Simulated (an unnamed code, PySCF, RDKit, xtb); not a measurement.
**Solving CH3NaSeSi, step by step**

Task: start from the formula CH3NaSeSi, draw up candidate structures, narrow them down in stages, and characterise the one that lies lowest at 400 K.

The funnel: GFN2-xTB relaxations, single points with a density functional, relaxations at PBE0-D3(BJ)/def2-SVP, harmonic vibrations, and a last energy at a higher level. All values are calculated.

7 further runs of the same task are left out: 7 set aside as unsound or not needed.

## 1. Candidates

A program enumerates the bonding patterns with one Lewis structure each (two rings at most, one unusual centre or charged pair), with their diastereomers. O–O, O–halogen and N–halogen bonds and N–N–N chains are not drawn. That gives 101 candidates.

c052 [NaH-][SiH+]C=[Se]; c062 C1=[SiH][Na-][SeH+]1; c066 [CH+]1[Na-][Se][SiH2]1; c070 [Na][Se]C[SiH]; c095 [Na][Se]#C[SiH3]; c098 [Na][Se@@]1=C[SiH2]1; c124 C[Se@]([Na])=[Si]; c129 [Na][Si@@H]1C=[SeH]1; c155 C=[Si]=[Se+][NaH-]; c165 [Na][C]#[SeH]=[SiH2]; c167 C=[Si]=[SeH][Na]; c177 [SiH3][Na-][C+]=[Se]; c180 [Na][CH]=[Se]=[SiH2]; c187 C#[Si-]([Na])[SeH2+]; c189 [Na]/[SeH]=C/[SiH] (triplet); c192 [Na][SiH2]C#[SeH]; c196 [Na]/[SeH]=C\[SiH] (triplet); c201 [NaH-][SeH+]C#[SiH]; c203 [NaH-][Se@+]1C=[SiH]1; c205 [Na][Se@@H]1C=[SiH]1; c207 C=[SeH]#[Si][Na]; c222 C=[Se]=[SiH][Na]; c238 [Na]/[SeH]=C\[SiH]; c255 [SiH]#[C][Na-][SeH2+]; c264 C[Se@]([Na])=[Si] (triplet); c268 [Na][Si@@H]1C[Se]1; c272 [Na-]1[C@@H]2[SiH2][Se@+]12; c278 C#[Si][SeH+][NaH-]; c285 [CH][SiH2][Se][Na] (triplet); c286 [CH2]1[Na-][SiH+][Se]1; c295 [Na]/[CH]=[SiH]/[SeH]; c304 [Na][C@H]([SiH])[SeH]; c308 [Na]/[CH]=[SiH]\[SeH]; c313 C[Si]1=[Se+][Na-]1; c330 [Na][C][SiH2][SeH] (triplet); c365 [SeH][C+]1[Na-][SiH2]1; c388 [Na][C]([SiH3])=[Se]; c394 [CH2+][Na-][SiH]=[Se]; c405 [SiH2+][Na-][CH]=[Se]; c407 [Na][C@@H]1[SiH]=[SeH]1; and 61 more.

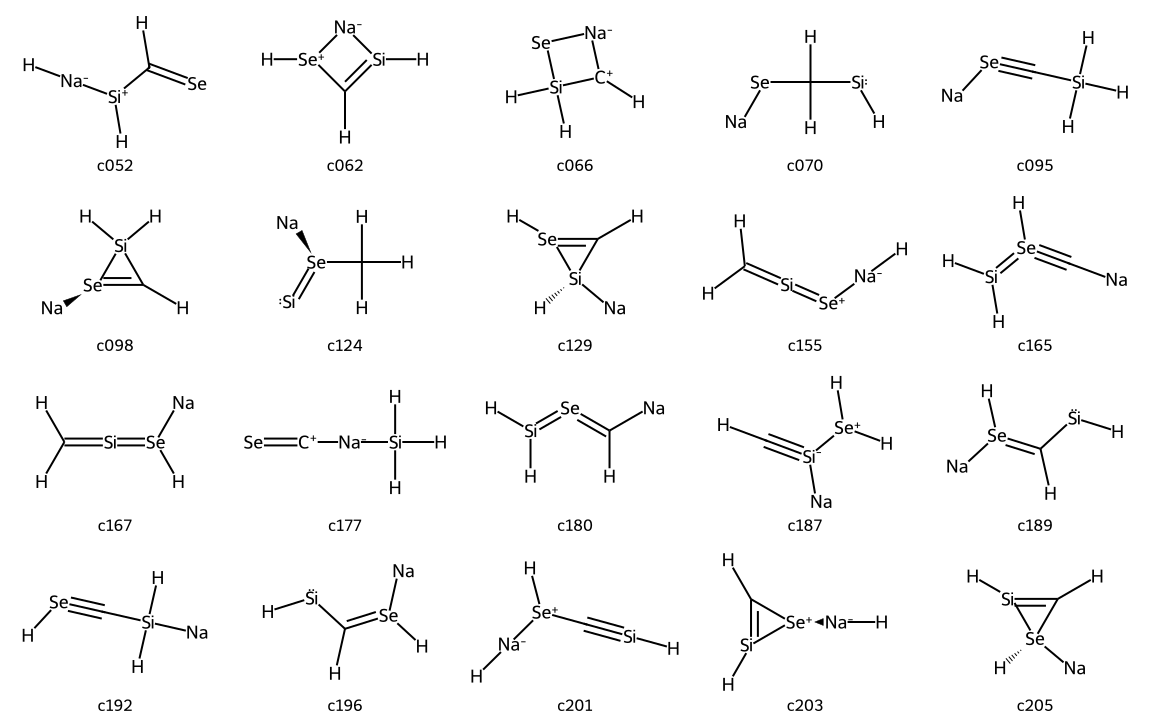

Structural formulas of the candidates (the first 20).

Candidates are built by distance geometry, with a force field where one applies, in up to four conformers (letters a to d). 10 starts with atoms placed at random are added, to find patterns that the rules miss.

## 2. Cheap relaxation of all starts

All 121 starts are relaxed the same way. One of them, c394a (enumerated, embedded by distance geometry and UFF), in full:

start.xyz

```xyz
7
c394a
C     -3.105002    -1.942305     1.363786
Na    -1.202516    -1.724582     0.167813
Se     1.281064     0.668196    -1.767512
Si     1.042241    -1.495926    -1.186100
H     -3.407872    -1.145756     1.961740
H     -3.655892    -2.838210     1.271532
H      2.212998    -2.345481    -0.898197
```

Started as:

```
$ xtb start.xyz --gfn 2 --opt
```

The log of the run, cut to the lines that bear on the results:

```text
* xtb version 6.7.1
[...]
          :  # basis functions                  31          :
[...]
          :  # electrons                        18          :
[...]
          :  Hamiltonian                  GFN2-xTB          :
[...]
          :  net charge                          0          :
          :  unpaired electrons                  0          :
[...]
   *** convergence criteria satisfied after 43 iterations ***
[...]
   *** GEOMETRY OPTIMIZATION CONVERGED AFTER 34 ITERATIONS ***
[...]
   *** convergence criteria satisfied after 4 iterations ***
[...]
         ::                     SUMMARY                     ::
         :::::::::::::::::::::::::::::::::::::::::::::::::::::
         :: total energy              -8.680778375260 Eh    ::
         :: gradient norm              0.000947266170 Eh/a0 ::
         :: HOMO-LUMO gap              0.140848657901 eV    ::
         ::.................................................::
         :: SCC energy                -8.734560752993 Eh    ::
         :: -> isotropic ES            0.061843964156 Eh    ::
         :: -> anisotropic ES         -0.008631995157 Eh    ::
         :: -> anisotropic XC          0.004555059697 Eh    ::
         :: -> dispersion             -0.003268211167 Eh    ::
         :: repulsion energy           0.053782377733 Eh    ::
         :: add. restraining           0.000000000000 Eh    ::
         :: total charge               0.000000000001 e     ::
         :::::::::::::::::::::::::::::::::::::::::::::::::::::
[...]
         9        1.8769           -0.3423802              -9.3166 (HOMO)
        10        0.1231           -0.3372041              -9.1758 (LUMO)
[...]
          | TOTAL ENERGY               -8.680778375260 Eh   |
          | GRADIENT NORM               0.000947266170 Eh/α |
          | HOMO-LUMO GAP               0.140848657901 eV   |
           -------------------------------------------------
[...]
```

## 3. The minima found

115 of the 121 relaxations converged; 34 ended on a minimum already found. 81 distinct structures remain, the lowest 22 here:

```csv
label,start,SMILES after,spin,energy (kcal/mol),note
c313a,drawn,[CH3][Si]1[Na][Se]1 ‡,singlet,0.0,
c921a,drawn,[CH3][Si]1[Na][Se]1 ‡,singlet,0.2,bonds changed
c675a,drawn,[CH3][Si][Se][Na] ‡,singlet,1.5,bonds changed
c786a,drawn,[CH2]1[Na][Se][SiH]1 ‡,singlet,20.5,bonds changed
c709a,drawn,C=[SiH][Se][Na],singlet,22.2,
c502a,drawn,[CH2]1[SiH][Na][Se]1 ‡,singlet,29.4,
c925a,drawn and random,[CH2]1[Si]2[NaH][Se]12 ‡,singlet,34.4,bonds changed
c831a,drawn,[CH2]1[SiH][Na][Se]1 ‡,singlet,34.8,
c155a,drawn,[CH2][Si][Se][NaH] ‡,singlet,36.8,
c124a,drawn,[CH3][Se]1[Na][Si]1 ‡,singlet,40.0,bonds changed
c070a,drawn,[H]1[Na][Se]2[CH2][Si]12 ‡,singlet,40.2,H-bridged
c070b,drawn,[Na][Se]1[CH2][SiH]1 ‡,singlet,40.4,bonds changed
c838a,drawn,[CH2][Si][Na][SeH] ‡,singlet,41.3,bonds changed
c167a,drawn,[CH2][Si][Na][SeH] ‡,singlet,41.3,bonds changed
c759a,drawn,[CH2][Si][Na][SeH] ‡,singlet,41.9,bonds changed
c506a,drawn,[CH2]1[Na]2[SeH][Si]12 ‡,singlet,43.3,bonds changed
c080,random,[CH2]1[Na]2[SeH][Si]12 ‡,singlet,44.2,
c663a,drawn,[CH3][Se][Si][Na] ‡,singlet,47.0,
c066a,drawn and random,[Na]1[CH]2[SiH2][Se]12 ‡,singlet,49.9,bonds changed
c630a,drawn,[Na][Se]C=[SiH2],singlet,51.4,
c535a,drawn,[CH2]1[Na][SiH][Se]1 ‡,singlet,51.4,bonds changed
c264a,drawn,[CH3][Se]1[Na][Si]1 ‡,triplet,57.9,bonds changed
```

‡ marks the bonded skeleton alone, with all bonds drawn single: no Lewis structure was assigned that passes a check against the bond lengths.

GFN2-xTB has no spin polarisation, so it can't rank spin states and is rough for open shells.

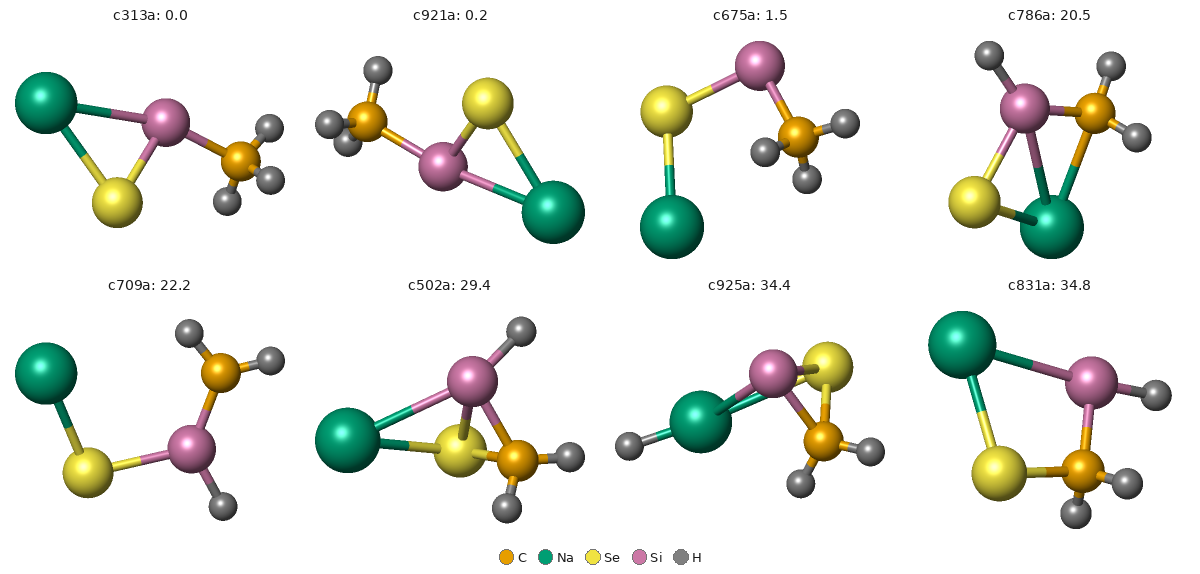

The 8 lowest minima that did not fall apart, with their GFN2-xTB energies in kcal/mol.

## 4. Screening with a density functional

A choice of the minima (the low ones first, few conformers of a pattern, up to a cap) and the lowest that fell apart get a single point at r2SCAN-D4/def2-SVP on the tight-binding geometry, and one at HF/STO-3G for comparison. The lowest singlets are also tried as triplets at the same geometry (label ending in t). The first, c313a:

input.yaml

```yaml
crystal:
  periodic: [false, false, false]
  atoms:
    - {symbol: C, position_ang: [-1.247100, -2.565867, 0.732270]}
    - {symbol: Na, position_ang: [-0.037678, 0.865577, -2.341835]}
    - {symbol: Se, position_ang: [-0.829917, 0.640553, 0.098490]}
    - {symbol: Si, position_ang: [-0.702923, -1.456259, -0.725119]}
    - {symbol: H, position_ang: [-0.581727, -2.414077, 1.581223]}
    - {symbol: H, position_ang: [-2.250809, -2.289163, 1.052221]}
    - {symbol: H, position_ang: [-1.246878, -3.624810, 0.482077]}
basis:
  gaussian: {orbitals: def2-SVP}
hamiltonian: {xc: r2scan, dispersion: d4}
scf: {lower_state_search: off}
```

Started as:

```
$ dft run input.yaml --threads 1 --pin off --max-ram 2610MiB --events-out events.jsonl --progress --plain --runs-dir runs
```

The log of the run, cut to the lines that bear on the results:

```text
Warning: RAYON_NUM_THREADS=1 ignored (pool sized by the plan → 1); use --threads N
Functional definition: r2SCAN
  name "r2SCAN"
[...]
1049 factors; their error is unknown
[...]
mean field -78715.53038537 eV, -2892.7423863594 hartree, gradient 9.3e-6 eV, S^2 0.000000; 0 other end points of the search recorded, 0 dependent functions left out
reference -78715.53040259 eV, -2892.7423869925 hartree; 34, 34 occupied and 60, 60 virtual orbitals, 1049 factors
Total energy: -78715.56970399 eV, -2892.7438312922 hartree
Checks for a lower state left out: stability, starts, cluster_reference, orbital_swaps, neighbouring_geometries, increment
```

Run time: 7.8 s. Hardware: 1 thread of AMD EPYC (Zen 3), shared host; peak memory 0.13 GiB.

Relative energies in kcal/mol, each column from its lowest structure that stays in one piece:

```csv
label,SMILES,spin,GFN2-xTB,HF/STO-3G,r2SCAN-D4/def2-SVP
c921a,[CH3][Si]1[Na][Se]1 ‡,singlet,0.2,5.5,0.0
c313a,[CH3][Si]1[Na][Se]1 ‡,singlet,0.0,3.9,0.7
c675a,[CH3][Si][Se][Na] ‡,singlet,1.5,0.0,7.6
c786a,[CH2]1[Na][Se][SiH]1 ‡,singlet,20.5,44.1,12.7
c709a,C=[SiH][Se][Na],singlet,22.2,40.3,17.6
c502a,[CH2]1[SiH][Na][Se]1 ‡,singlet,29.4,19.7,23.2
c921at,[CH3][Si]1[Na][Se]1 ‡,triplet,–,–,34.0
c675at,[CH3][Si][Se][Na] ‡,triplet,–,–,40.6
c264a,[CH3][Se]1[Na][Si]1 ‡,triplet,57.9,72.2,54.2
c831a,[CH2]1[SiH][Na][Se]1 ‡,singlet,34.8,46.9,54.4
c925a,[CH2]1[Si]2[NaH][Se]12 ‡,singlet,34.4,115.9,87.7
c155a,[CH2][Si][Se][NaH] ‡,singlet,36.8,175.6,97.8
c085,[H][H].[Na]1[C]2[Si][SeH]12 ‡,singlet,118.6,180.6,121.9
```

‡ marks the bonded skeleton alone, with all bonds drawn single: no Lewis structure was assigned that passes a check against the bond lengths.

## 5. Refinement at PBE0-D3(BJ)/def2-SVP

5 candidates are relaxed at PBE0-D3(BJ)/def2-SVP (chosen among the lowest in one piece). The first, c921a:

input.yaml

```yaml
crystal:
  periodic: [false, false, false]
  atoms:
    - symbol: C
      position_ang: [-1.544929, -0.540438, -0.197445]
    - symbol: Na
      position_ang: [-0.178242, -4.700573, 1.536056]
    - symbol: Se
      position_ang: [0.854702, -2.837484, 0.008420]
    - symbol: Si
      position_ang: [-1.256895, -2.278186, 0.542304]
    - symbol: H
      position_ang: [-1.002054, 0.202549, 0.385698]
    - symbol: H
      position_ang: [-1.171557, -0.492840, -1.219913]
    - symbol: H
      position_ang: [-2.597485, -0.266196, -0.199275]
basis:
  gaussian: {orbitals: def2-SVP}
hamiltonian: {xc: pbe0, dispersion: d3bj}
scf: {lower_state_search: off}
relax: {f_tol: 0.003}
```

Started as:

```
$ dft run input.yaml --threads 1 --pin off --max-ram 2610MiB --events-out events.jsonl --progress --plain --runs-dir runs
```

The log of the run, cut to the lines that bear on the results:

```text
Warning: RAYON_NUM_THREADS=1 ignored (pool sized by the plan → 1); use --threads N
[...]
Functional definition: PBE0
  name "PBE0"
[...]
967 factors; integrals over basis functions are off by at most 3.7e-4 eV
[...]
mean field -78702.73783130 eV, -2892.2722686684 hartree, gradient 4.2e-6 eV, S^2 0.000000; 0 other end points of the search recorded, 0 dependent functions left out
[...]
Atom 3 at    -1.152317    -2.242145     0.588035 Å, force     0.001166     0.000309    -0.000942 eV/Å
Atom 4 at    -1.090066     0.227768     0.451094 Å, force     0.000513     0.000829     0.000592 eV/Å
Atom 5 at    -1.088192    -0.449435    -1.196375 Å, force     0.000678     0.000173    -0.001294 eV/Å
Atom 6 at    -2.619688    -0.355035    -0.245687 Å, force    -0.000512     0.000335    -0.000037 eV/Å
Dipole moment:    -0.264066    -1.014130     0.802441 e Å
Checks for a lower state left out: stability, starts, cluster_reference, orbital_swaps, neighbouring_geometries, increment
```

It took 2.5 min on 1 thread of AMD EPYC (Zen 3), shared host; peak memory 0.2 GiB.

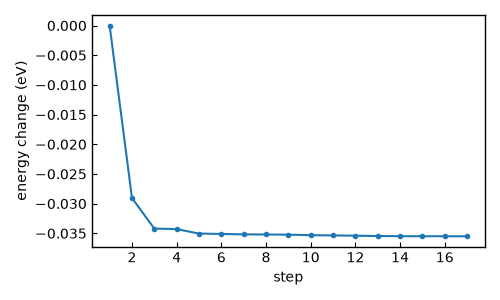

Energy along the run, all evaluated steps.

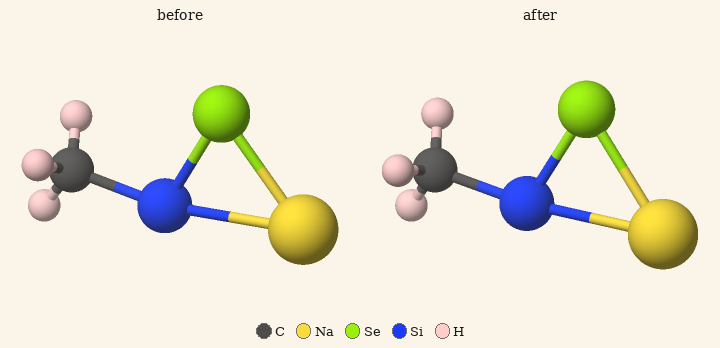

Before and after, at one scale.

After the run. Bond lengths: Na2–Se3 2.716 Å, C1–Si4 1.905 Å, Na2–Si4 2.776 Å, Se3–Si4 2.213 Å, C1–H5 1.105 Å, C1–H6 1.101 Å, C1–H7 1.102 Å. Some angles: Na2–Se3–Si4 67.7°, Se3–Na2–Si4 47.5°, C1–Si4–Na2 172.3°, C1–Si4–Se3 107.6°, Na2–Si4–Se3 64.8°, Si4–C1–H5 107.6°, Si4–C1–H6 111.9°, Si4–C1–H7 111.9°, H5–C1–H6 107.7°, H5–C1–H7 107.4°.

## 6. The relaxed candidates

```csv
label,spin,r2SCAN-D4/def2-SVP (kcal/mol),"PBE0-D3(BJ)/def2-SVP, relaxed (kcal/mol)",time,note
c921a,singlet,0.0,0.0,2.5 min,
c313a,singlet,0.7,0.0,68 s,same minimum as c921a
c675a,singlet,7.6,4.3,75 s,rearranged to [CH3]1[Na][Se][Si]1 ‡
c786a,singlet,12.7,6.8,1.7 min,rearranged to [CH2]1[Na]2[Se][SiH]12 ‡
c709a,singlet,17.6,6.8,2.8 min,same minimum as c786a
```

‡ marks the bonded skeleton alone, with all bonds drawn single: no Lewis structure was assigned that passes a check against the bond lengths.

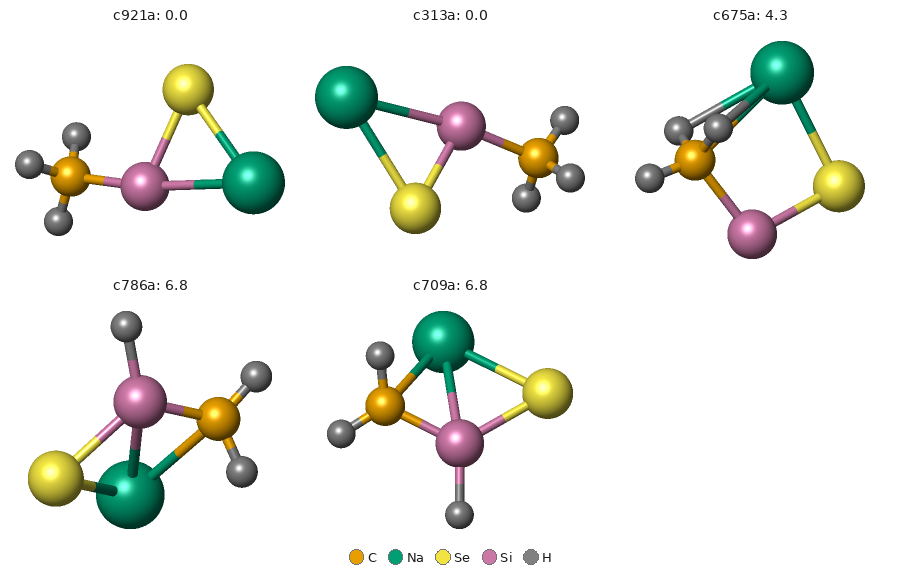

The relaxed structures, with energies at PBE0-D3(BJ)/def2-SVP in kcal/mol.

## 7. Harmonic analysis of the finalists

The lowest few in one piece go on as finalists. Harmonic vibrations at PBE0-D3(BJ)/def2-SVP test each finalist and give the zero-point energy and the thermal terms. The first, c921a:

input.yaml

```yaml
crystal:
  periodic: [false, false, false]
  atoms:
    - symbol: C
      position_ang: [-1.536363, -0.549287, -0.195588]
    - symbol: Na
      position_ang: [-0.246273, -4.664570, 1.596511]
    - symbol: Se
      position_ang: [0.836439, -2.880464, -0.142144]
    - symbol: Si
      position_ang: [-1.152317, -2.242145, 0.588035]
    - symbol: H
      position_ang: [-1.090066, 0.227768, 0.451094]
    - symbol: H
      position_ang: [-1.088192, -0.449435, -1.196375]
    - symbol: H
      position_ang: [-2.619688, -0.355035, -0.245687]
basis:
  gaussian:
    orbitals: def2-SVP
phonons: {}
scf:
  lower_state_search: off
hamiltonian:
  xc: pbe0
  dispersion: d3bj
```

Started as:

```
$ dft run input.yaml --threads 1 --pin off --max-ram 2610MiB --events-out events.jsonl --progress --plain --runs-dir runs
```

The log of the run, cut to the lines that bear on the results:

```text
Warning: RAYON_NUM_THREADS=1 ignored (pool sized by the plan → 1); use --threads N
[... 2 set-up lines as earlier in the session ...]
[...]
967 factors; integrals over basis functions are off by at most 3.9e-4 eV
[...]
mean field -78702.77341413 eV, -2892.2735763135 hartree, gradient 2.6e-6 eV, S^2 0.000000; 0 other end points of the search recorded, 0 dependent functions left out
[...]
Atom 5 at    -1.088192    -0.449435    -1.196375 Å, force     0.000686     0.000156    -0.001307 eV/Å
Atom 6 at    -2.619688    -0.355035    -0.245687 Å, force    -0.000522     0.000333    -0.000040 eV/Å
Dipole moment:    -0.264066    -1.014131     0.802441 e Å
Vibrations: 37.32 95.79 116.87 214.57 251.69 442.63 623.97 681.44 765.61 1222.29 1406.45 1416.12 3034.48 3135.24 3166.04 cm⁻¹, zero-point energy 1.029720 eV
Checks for a lower state left out: stability, starts, cluster_reference, orbital_swaps, neighbouring_geometries, increment
```

Wall time 5.3 min (1 thread of AMD EPYC (Zen 3), shared host); peak memory 0.2 GiB.

## 8. Thermal terms of the finalists

At 400 K and 1 atm, ideal gas, rigid rotor and harmonic oscillator:

```csv
label,SMILES,spin,point group,lowest mode (cm⁻¹),zero-point (kcal/mol),G − E (kcal/mol)
c921a,[CH3][Si]1[Na][Se]1 ‡,singlet,C1,37,23.7,-6.8
c675a,[CH3]1[Na][Se][Si]1 ‡,singlet,Cs,70,23.6,-5.2
c786a,[CH2]1[Na]2[Se][SiH]12 ‡,singlet,C1,144,21.9,-6.6
```

Chiral structures get −RT ln 2 for their mirror image.

‡ marks the bonded skeleton alone, with all bonds drawn single: no Lewis structure was assigned that passes a check against the bond lengths.

## 9. Last filter: a higher level

Each finalist gets a single point at CCSD(T)/def2-SVP + MP2/def2-TZVPP - MP2/def2-SVP.

c921a, CCSD(T)/def2-SVP:

input.yaml

```yaml
crystal:
  periodic: [false, false, false]
  atoms:
    - {symbol: C, position_ang: [-1.536363, -0.549287, -0.195588]}
    - {symbol: Na, position_ang: [-0.246273, -4.664570, 1.596511]}
    - {symbol: Se, position_ang: [0.836439, -2.880464, -0.142144]}
    - {symbol: Si, position_ang: [-1.152317, -2.242145, 0.588035]}
    - {symbol: H, position_ang: [-1.090066, 0.227768, 0.451094]}
    - {symbol: H, position_ang: [-1.088192, -0.449435, -1.196375]}
    - {symbol: H, position_ang: [-2.619688, -0.355035, -0.245687]}
basis:
  gaussian: {orbitals: def2-SVP}
correlation: {method: ccsd_t, frozen_orbitals: {Si: 5, H: 0, Se: 9, Na: 1, C: 1}}
```

Started as:

```
$ dft run input.yaml --threads 1 --pin off --max-ram 2610MiB --events-out events.jsonl --progress --plain --runs-dir runs
```

The log of the run, cut to the lines that bear on the results:

```text
Warning: RAYON_NUM_THREADS=1 ignored (pool sized by the plan → 1); use --threads N
Functional definition: HF
  name "HF"
[...]
912 factors; integrals over basis functions are off by at most 1.2e-3 eV
[...]
mean field -78635.97635637 eV, -2889.8188297175 hartree, gradient 3.0e-6 eV, S^2 0.000000; 0 other end points of the search recorded, 0 dependent functions left out
16 core orbitals not correlated: weight in the atoms' cores, before any rotation towards them, 1.000 or more for the frozen orbitals, at most 0.000 for the correlated occupied ones
reference -78635.97635637 eV, -2889.8188297175 hartree; 18, 18 occupied and 60, 60 virtual orbitals, 912 factors
second order -12.81620590 eV of doubles, -0.00000000 eV of singles
cycle   1  -13.11164750 eV  change   -3.0e-1 eV  update   9.8e-2
[...]
cycle  10  -13.55328656 eV  change    3.4e-5 eV  update   2.7e-5
perturbative correction -0.46344188 eV, -0.0170311750 hartree
Total energy: -78649.99308482 eV, -2890.3339349869 hartree
```

Run time: 28 s. Hardware: 1 thread of AMD EPYC (Zen 3), shared host; peak memory 0.33 GiB.

[end of part 1 of 2]
